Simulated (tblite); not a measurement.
## Run report: Si$_{2}$N$_{2}$H$_{8}$ (charge +1), energy and gradient calculation

The run: energy and gradient calculation of Si$_{2}$N$_{2}$H$_{8}$, charge +1, multiplicity 2. Method and program: GFN1-xTB, R-SCC (tblite 0.8.0).

The geometry is that of the parent species in another charge or spin state. The geometry comes from this level: PBE0-D4/def2-TZVP.

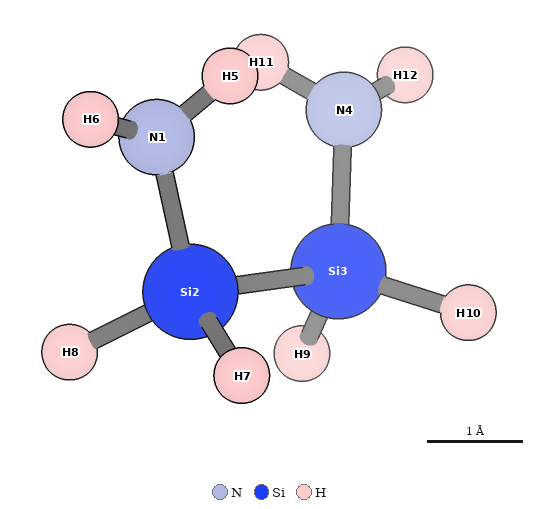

The structure as given in the input (ball-and-stick view, seen at a tilt; atoms are numbered from 1 in the order of the input).

## Input (run.py)
```python
import json
import numpy as np
from tblite.interface import Calculator
from tblite.interface import symbols_to_numbers

symbols = list(map(str, np.loadtxt("start.xyz", skiprows=2, usecols=0, dtype=str, ndmin=1)))
numbers = np.array(symbols_to_numbers(symbols))
positions = np.loadtxt("start.xyz", skiprows=2, usecols=(1, 2, 3), ndmin=2) / 0.5291772

tb = Calculator("GFN1-xTB", numbers, positions, charge=1, uhf=1)
tb.set("accuracy", 0.1)
sp = tb.singlepoint()

print(f"E(total): {sp.get('energy') * 27.211386:.8f} eV")
eps = np.atleast_2d(sp.get("orbital-energies")) * 27.211386
occ = np.atleast_2d(sp.get("orbital-occupations"))
filled = occ.sum(axis=0) if eps.shape[0] == 1 else occ[0]
homo = np.nonzero(filled > 0.5)[0].max()
print("  MO   occupation   energy/eV")
for i in range(max(0, homo - 4), min(eps.shape[1], homo + 5)):
    print(f"{i + 1:4d} {filled[i]:10.4f} {eps[0, i]:12.4f}")
mu = sp.get("dipole") * 2.541746
print(f"dipole: {np.linalg.norm(mu):.4f} D, components " + " ".join(f"{c:.4f}" for c in mu))
q = sp.get("charges")
g = sp.get("gradient")
print("atom     charge      dE/dx        dE/dy        dE/dz   (Eh/bohr)")
for i, s in enumerate(symbols):
    print(f"{s:<2}{i + 1:<3} {q[i]:9.4f} {g[i, 0]:12.7f} {g[i, 1]:12.7f} {g[i, 2]:12.7f}")
print(f"gradient norm {np.linalg.norm(g):.6f} Eh/bohr")
out = {k: np.asarray(sp.get(k)).tolist() for k in ("energy", "gradient", "charges", "dipole", "orbital-energies", "orbital-occupations")}
out.update(symbols=symbols, positions=(positions * 0.529177210903).tolist())
json.dump(out, open("results.json", "w"))
```

## File start.xyz
```
12

N     -1.097900     1.361200    -0.600700
Si     0.237500     1.274800     0.494900
Si     0.906400    -0.977600     0.422600
N     -0.305600    -1.754400    -0.535700
H     -1.011200     0.880200    -1.483000
H     -1.608700     2.223300    -0.711100
H      1.390800     2.179400     0.189700
H     -0.252100     1.681300     1.841800
H      1.090200    -1.519500     1.806200
H      2.216100    -1.161900    -0.262900
H     -1.268400    -1.510600    -0.360100
H     -0.219800    -2.731700    -0.767700
```

Launch command:
```bash
python run.py
```

## Output
```
------------------------------------------------------------
  cycle        total energy    energy error   density error
------------------------------------------------------------
      1     -13.84657097475  -1.3984385E+01   5.5711376E-01
      2     -14.01569961885  -1.6912864E-01   2.5763998E-01
      3     -14.01910332078  -3.4037019E-03   9.8300175E-02
      4     -14.02109999825  -1.9966775E-03   2.5117255E-02
      5     -14.02171624950  -6.1625125E-04   9.1908046E-03
      6     -14.02205615794  -3.3990844E-04   1.2734031E-03
      7     -14.02206181884  -5.6608910E-06   5.5961461E-05
      8     -14.02206182100  -2.1632438E-09   2.9873574E-05
      9     -14.02206182394  -2.9435174E-09   8.7772956E-06
     10     -14.02206182420  -2.5392666E-10   4.1682156E-06
     11     -14.02206182423  -3.0054181E-11   2.8094761E-06
     12     -14.02206182425  -2.5702107E-11   6.3385691E-07
------------------------------------------------------------

 total:                                   0.015 sec
E(total): -381.55973682 eV
  MO   occupation   energy/eV
   9     2.0000     -17.2078
  10     2.0000     -17.1337
  11     2.0000     -16.3587
  12     2.0000     -16.3278
  13     1.0000     -15.4562
  14     0.0000     -11.2171
  15     0.0000     -11.1536
  16     0.0000      -9.5536
  17     0.0000      -8.5801
dipole: 0.3410 D, components 0.2694 0.0419 0.2048
atom     charge      dE/dx        dE/dy        dE/dz   (Eh/bohr)
N 1     -0.4669   -0.0245199   -0.0003465   -0.0093093
Si2      0.4605    0.0088419   -0.0264261   -0.0052630
Si3      0.4605   -0.0118631    0.0255954    0.0028127
N 4     -0.4668   -0.0127531   -0.0097352   -0.0207122
H 5      0.2482    0.0082340   -0.0002079    0.0051660
H 6      0.2654    0.0075888    0.0005849    0.0026799
H 7     -0.0011    0.0040917    0.0083867    0.0007463
H 8     -0.0061   -0.0009970    0.0056068    0.0061299
H 9     -0.0011    0.0039948   -0.0061985    0.0057912
H 10    -0.0061    0.0073522   -0.0038865   -0.0010144
H 11     0.2482    0.0061166    0.0040872    0.0063796
H 12     0.2654    0.0039130    0.0025398    0.0065932
gradient norm 0.060149 Eh/bohr
```

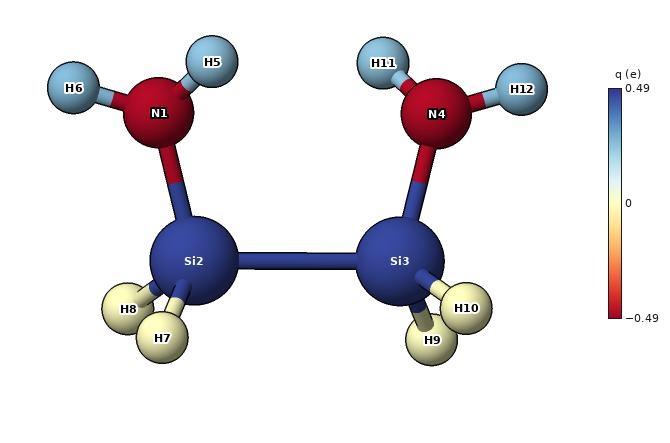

Mulliken charges, as the colour of each atom (ball-and-stick view, seen at a tilt; atoms are numbered from 1 in the order of the input). By element: N −0.47, Si +0.46 and H −0.01 to +0.27 e.

## Key numbers

```json
{"quantity": "outcome", "value": "converged"}
{"quantity": "total energy", "value": "−14.022062 hartree"}
{"quantity": "basis functions", "value": "42"}
{"quantity": "largest force", "value": "1.458 eV/Å"}
{"quantity": "hardware", "value": "1 thread of Intel Xeon @ 2.70GHz, 189 GiB of memory available, shared host"}
{"quantity": "peak memory", "value": "0.067 GiB"}
```

## Remarks

The record of the run, not the program, notes: no spin polarisation.

The tblite run behind this (12 atoms in its input) took 0.3 s (wall time) on one thread of Intel Xeon at 2.7 GHz. The machine was shared, so the time is rough.
